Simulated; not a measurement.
# CHBr2Cl (SMILES Cl[CH-][Br+]Br): what the fields show

```xyz
5

C     1.3163   -1.2466   -0.2416
Br   -0.4087   -0.7940   -0.4614
Br   -1.5931    1.6237   -0.1966
Cl    2.0175   -1.5209    1.2870
H     2.0141   -0.9769   -1.0278
```

Geometry: B3LYP/6-31G*.

Theory: isolated molecule in a Gaussian basis; Kohn-Sham density functional theory, functional PBE0.

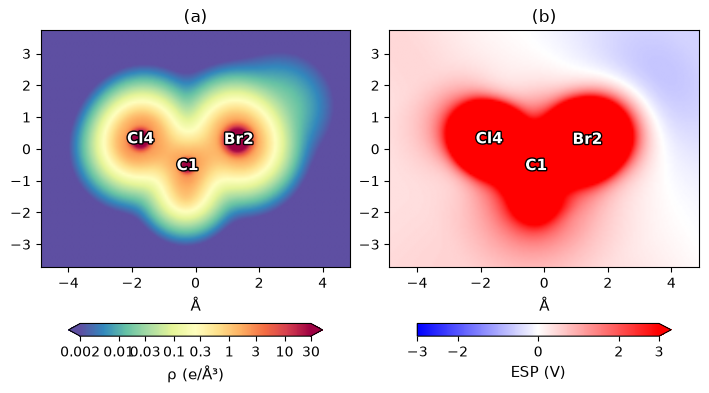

Figure 1. (a) electron density; (b) electrostatic potential on the plane of atoms Br2, C1 and Cl4.

> Read the bonding off the picture.

- The plane passes through C, Br and Cl nuclei.
- C–Cl (1.70 Å): the density is about 1.5 e/Å³ at the midpoint.
- C–Br (1.80 Å): ρ at the midpoint is about 1.3 e/Å³.
- Outside the dense part of the molecule the potential is most negative (−0.7 V) near Br3, which lies off the plane.

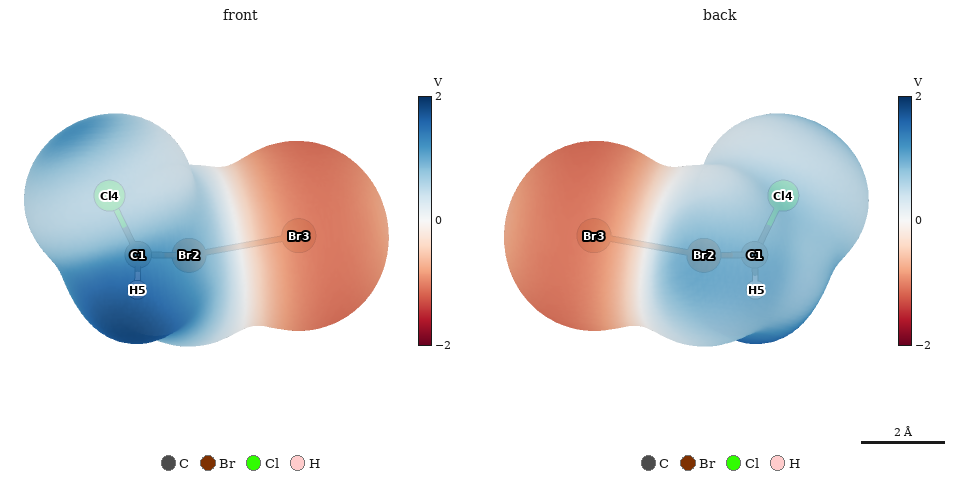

Figure 2. The electrostatic potential painted on the density surface at 0.001 e/bohr³, seen at a tilt and from behind; red is negative and blue positive.

> Where is the surface potential most negative and most positive?

The most negative region (about −1.1 V) lies over Br3, the most positive (about +1.8 V) over H5. Cl4 shows a σ-hole: about +1.2 V at the tip opposite its bond, against about +0.4 V on its flanks.

> What dipole moment does the calculation give?

Its dipole moment is 5.27 D.

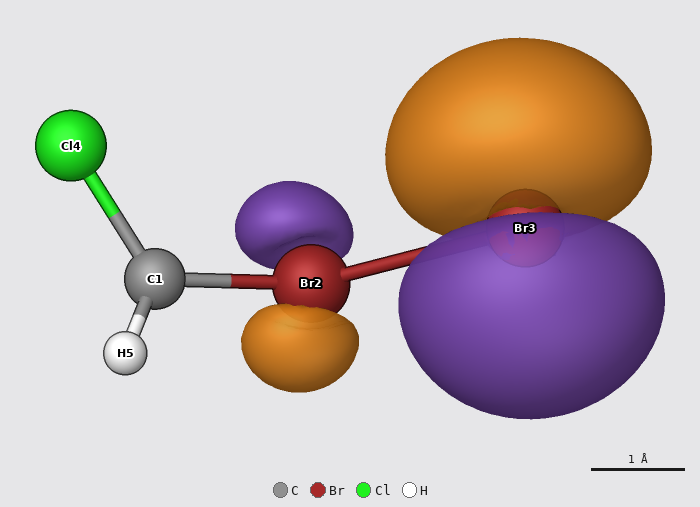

Figure 3. The HOMO−1 at ±0.08 Å⁻³ᐟ² (orange and purple are the two phases), seen at a tilt.

> What is the character of this orbital?

It lies mainly on Br3 (95 %); largely a lone pair of Br3. Its energy is −7.35 eV.

Timing: the run behind this (5 atoms in its input) took 11 s of wall time on one thread of Intel Xeon 6975P-C (Granite Rapids). Launch command: `dft run input.yaml --threads 1 --pin off --max-ram 2610MiB --events-out events.jsonl --progress --plain --runs-dir runs`. The host was shared, and the program was a development build.
